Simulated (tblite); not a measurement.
# C3H11B2FSi2: frequency calculation

- system: C3H11B2FSi2, SMILES F[SiH2]BBC1C[SiH2]C1
- method: GFN2-xTB harmonic vibrations, gas phase (tblite 0.8.0)

It belongs to a series of runs on one base structure; here: BH inserted into a B-C bond.

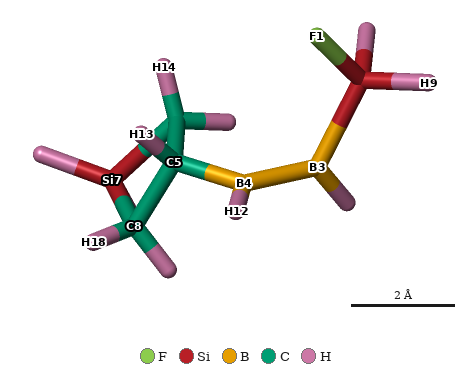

The input geometry (stick view, seen at a tilt; atoms are numbered from 1 in the order of the input).

Key numbers:

```tsv
quantity	value
outcome	converged
total energy	−617.2260 eV
zero-point energy	81.4590 kcal/mol
hardware	1 CPU thread, shared host
wall time	2.7 s
peak memory	0.18 GiB
```

The input:
```
{"job": {"kind": "ir", "xc": "GFN2-xTB", "basis": "xTB"}, "charge": 0, "multiplicity": 1}
F      3.076056     1.606412    -0.849396
Si     3.135389    -0.021026    -0.869697
B      1.767814    -0.794729     0.295171
B      0.727473     0.184930     1.026497
C     -0.638822     0.628109     0.357498
C     -0.964219     0.149443    -1.084133
Si    -2.713122    -0.387479    -0.550308
C     -1.851039    -0.002444     1.110057
H      4.541274    -0.256456    -0.516351
H      2.989652    -0.287959    -2.306862
H      1.760991    -1.968183     0.356226
H      0.909396     0.655914     2.092161
H     -0.749638     1.715216     0.393091
H     -0.869368     0.932752    -1.833368
H     -0.325130    -0.675012    -1.398422
H     -3.113659    -1.775694    -0.787757
H     -3.800344     0.527832    -0.905598
H     -2.331688     0.672177     1.814705
H     -1.560819    -0.894553     1.664189
```

The first line tells a small driver script what to run in tblite; the rest is the geometry in Å.

Launch command:
```bash
OMP_NUM_THREADS=1 python <driver script> task.json out
```

The program's output:
```
mode    cm-1     km/mol
  1       9.7      0.64
  2      29.8      1.80
  3      45.3      0.55
  4      63.0      0.75
  5      95.0      0.42
  6     157.6      4.89
  7     203.2      8.71
  8     294.5      1.90
  9     378.2     33.76
 10     402.7     13.43
 11     434.2     18.37
 12     452.9      1.05
 13     487.9     31.81
 14     598.7     27.11
 15     614.0    131.42
 16     624.3     43.64
 17     643.2     23.53
 18     667.1     15.02
 19     700.2     11.49
 20     723.3     85.29
 21     739.8     91.49
 22     756.9     20.40
 23     772.9    360.00
 24     784.0    332.23
 25     799.0    383.25
 26     806.0     14.23
 27     827.8     70.28
 28     865.7     30.06
 29     934.3     25.05
 30     981.0     15.06
 31    1012.4      6.49
 32    1031.1     17.46
 33    1092.0     20.98
 34    1116.8     23.80
 35    1176.9      6.98
 36    1186.7      5.50
 37    1229.0      0.21
 38    1278.4      4.56
 39    1477.6      0.84
 40    1480.7      0.03
 41    2202.0    470.29
 42    2229.8    243.49
 43    2243.5    508.21
 44    2252.9    222.83
 45    2556.8    123.06
 46    2604.6     94.86
 47    2937.0     23.85
 48    2981.3      2.49
 49    2985.1     92.91
 50    3005.3     39.70
 51    3009.4     28.88
```

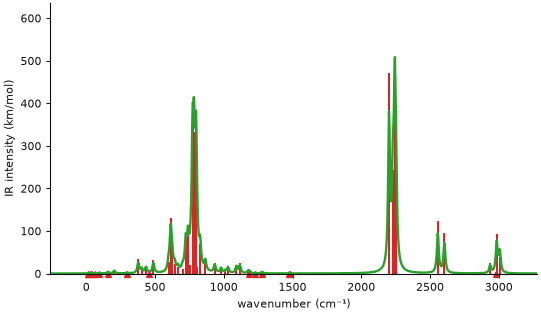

Harmonic infrared spectrum, unscaled: sticks (degenerate modes added up, dark ones marked on the axis) with a Lorentzian envelope of 16 cm⁻¹ full width, scaled to the tallest stick. 51 modes from 10 to 3009 cm⁻¹, none imaginary. The strongest line is at 2244 cm⁻¹ (508 km/mol).

Hardware: one thread of Intel Xeon at 2.5 GHz. The machine was shared with other jobs.
